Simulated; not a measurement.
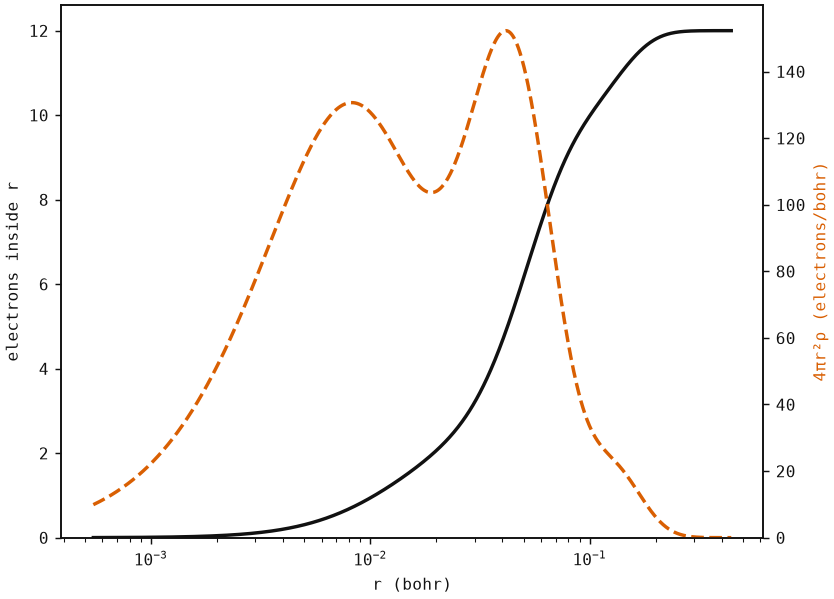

The U⁸⁰⁺ ion; electrons: [Ne] 3s2. All numbers are computed, not measured: scalar-relativistic Kohn-Sham, LDA (Slater exchange, Perdew-Wang correlation), spin-polarised, spherical densities, point nucleus (the in-house radial solver).

The plot shows the number of electrons inside radius r (solid) and the radial density 4πr²ρ (dashed).

What does the plot show?

The count levels off at 12 electrons. Half of them lie within 0.0490 bohr, 90 % within 0.130 bohr and 99 % within 0.216 bohr. The radial density has a minimum at 0.0189 bohr, where the count stands at 1.9; this parts the shells that the density resolves.

Timing: the run behind this took 0.11 s of wall time on one thread (processor not recorded).
